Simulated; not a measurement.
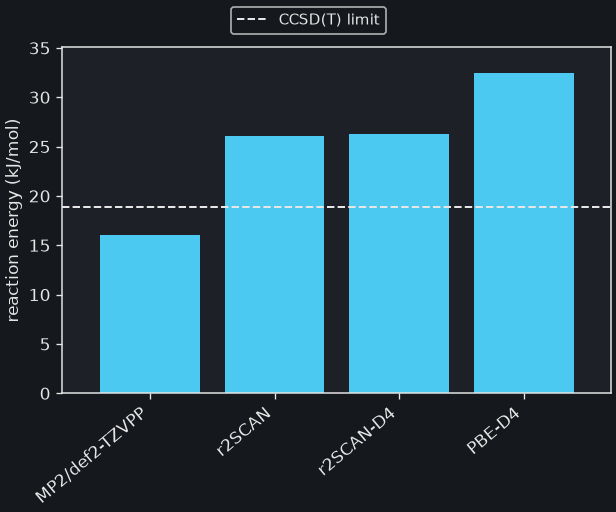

Electronic reaction energy of CH₈OSi₂ (C[SiH2][SiH2]O) + B₂H₃O₂F (OBOBF) → BSiH₄O₂F (O[SiH2]OBF) + CH₇BOSi (C[SiH2]BO) (SMILES in brackets) at several levels (functionals in def2-TZVPP unless a basis is named), isolated molecules at PBE0-D4 triple-zeta geometries, minima by their frequencies, no zero-point or thermal terms. The line is frozen-core CCSD(T) at the basis limit (MP2 extrapolated from triple and quadruple zeta, plus CCSD(T) less MP2 in a smaller set). No dispersion term is added to r2SCAN. The distance of MP2/def2-TZVPP to the limit includes basis error.

Q: What do zero-point energy and temperature add?

A: Zero-point change −0.5 kJ/mol; at 298.15 K and 1 bar the CCSD(T) limit plus thermal terms gives an enthalpy of reaction of 18.3 and a free energy of 17.6 kJ/mol (harmonic PBE0-D4 modes, ideal gas).

Q: What range do the values span, the line included?

A: From 16.1 kJ/mol (MP2/def2-TZVPP) to 32.5 kJ/mol (PBE-D4).

Known limits of this run: one conformer of each flexible molecule.
